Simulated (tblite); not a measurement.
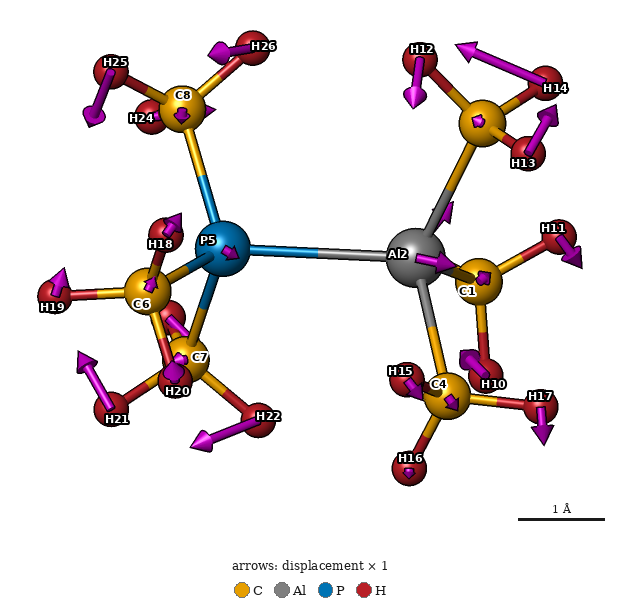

This is a relaxation of C₆H₁₈AlP. The starting structure is drawn; purple arrows show the displacements, at their true length. The two geometries are superimposed by the best rigid fit.

The picture is a ball-and-stick view, seen at a tilt.

Theory: GFN2-xTB geometry optimisation, gas phase (tblite). 

Question: Which element moves most?

Answer: Hydrogen: up to 1.17 Å, against 0.51 Å for aluminium.

Question: What happened in the run?

Answer: An H atom moves most after the best rigid fit: 1.17 Å. By element the largest moves are H 1.17 Å, Al 0.51 Å, P 0.23 Å, C 0.22 Å. Among the contacts that change: Al–P 2.279 → 2.576 Å, C–P 1.799 → 1.836 Å, C–H 1.115 → 1.089 Å, C–P 1.825 → 1.837 Å. Among the angles between lasting bonds that change: C–Al–P 113.8° → 95.6°, Al–P–C 105.8° → 119.1°, C–P–C 112.6° → 100.8°. Among other motions, groups turn about C–P by about 55°, C–P by about 40°. Over 201 geometry steps the energy falls by 1.306 eV. Cost: 1.7 s on 1 thread of AMD EPYC 9R45 96-Core Processor, with other jobs on the host.
